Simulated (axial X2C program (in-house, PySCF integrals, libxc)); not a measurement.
**Relativistic diatomic calculation, with input and output: RaGe**

RaGe, single determinant with M_S = 2 and |Λ| = 0 (not the lowest found). Computed at this level: PBE0, spin-free X2C-1e, Ra dyall-v2z, Ge dyall-v2z (cores contracted) (axial X2C program (in-house, PySCF integrals, libxc)).

## Summary

- outcome: converged
- bond length rₑ: 3.201 Å
- ωₑ: 127.0 cm⁻¹
- energy at the minimum: −27080.09137 hartree
- depth below the fragments: 1.10 eV
- largest ⟨S²⟩ along the curve: 6.00
- hardware: 1 CPU thread, shared host
- wall time: 9.6 s

## Notes

To bear in mind: 9 of the 10 points asked for were kept.

## Input
```
{"zs": [88, 32], "q": 0, "bas": ["dyall-v2z", "dyall-v2z"], "levels": ["PBE0", "HF", "PW91", "PBE50"], "cc": false, "r0": 3.22, "npts": 10, "nst": 2, "ntry": 6}
```

The line is the task of a batch: nuclear charges, charge, bases, the levels to run, a first guess of the distance and further settings. This report covers PBE0 without spin-orbit coupling. The log is that of the reference distance 3.236 Å.

The run was one of a batch that the task file lists, launched with:
```bash
python <driver script> task.json out
```

## Output
```
spin-free X2C-1e  PBE0
basis functions 199  fitting functions 1149  grid points 5811
iter        total energy     max residual
   1     -27080.089383534     1.90e-01
   2     -27080.091297195     3.12e-04
   3     -27080.091299533     1.58e-04
   4     -27080.091300345     4.79e-05
   5     -27080.091300389     1.26e-05
   6     -27080.091300400     4.67e-06
   7     -27080.091300404     2.19e-06
   8     -27080.091300405     1.23e-06
converged
one-electron -37836.31044158  Coulomb 10823.33517846  exact exchange -129.87719459  xc functional -397.73421537  nuclear repulsion 460.49537267
```

## The points of the curve

```
R (Å)    E (hartree)  dipole (D; origin at the first atom, positive when the second is positive)  highest filled (eV)  lowest empty (eV)
2.815  −27080.077999                                                                       −4.81                −3.50              −2.10
2.945  −27080.086241                                                                       −5.16                −3.55              −2.17
3.042  −27080.089580                                                                       −5.44                −3.59              −2.22
3.139  −27080.091128                                                                       −5.74                −3.62              −2.27
3.236  −27080.091300                                                                       −6.06                −3.66              −2.31
3.349  −27080.090212                                                                       −6.47                −3.70              −2.36
3.462  −27080.088097                                                                       −6.89                −3.73              −2.41
3.608  −27080.084352                                                                       −7.46                −3.77              −2.47
3.786  −27080.078781                                                                       −8.19                −3.78              −2.54
```

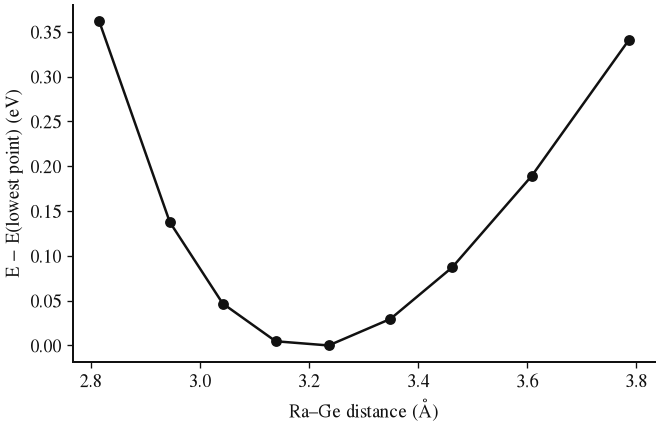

Fig. 1: Energy at 9 bond lengths, for one set of occupations held fixed; the line joins the points. A polynomial of degree 6 through 9 points gives rₑ = 3.201 Å, ωₑ = 127.0 cm⁻¹, ωₑxₑ = 0.23 cm⁻¹ and Bₑ = 0.02954 cm⁻¹. The minimum lies 1.10 eV below Ra + Ge, each computed as one determinant at the same level.

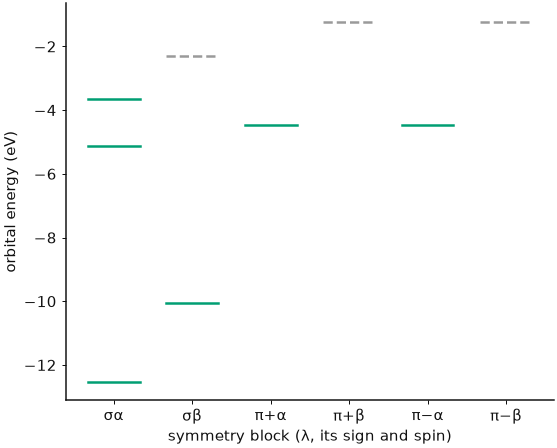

Fig. 2: Orbital energies near the frontier at 3.24 Å, filled (solid) and empty (dashed); a label such as π−α means λ = −1 and α spin. The highest filled orbital (σα; 58 % Ra s, 19 % Ra d) lies at −3.66 eV, the lowest empty one (σβ; 74 % Ra s, 20 % Ge p) at −2.31 eV.
